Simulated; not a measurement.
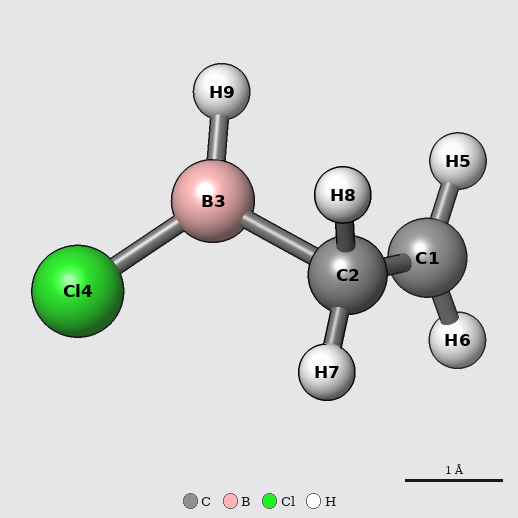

Atoms carry their numbers in the input. The species has charge +1 and is a spin singlet. Computed geometry: PBE-D4/def2-SVP optimisation. No frequency run is at hand to confirm it as a minimum.

Which atoms are bonded, and how long are the bonds?

```csv
bond,length (Å)
C1–C2,1.382
C1–H5,1.106
C1–H6,1.106
C2–B3,1.740
C2–H7,1.102
C2–H8,1.124
B3–Cl4,1.694
B3–H9,1.202
```

The run behind this (9 atoms in its input) needed 28 s of wall time on 2 threads of AMD EPYC 7B13. The host was shared, so the time is rough. The program was a development build.
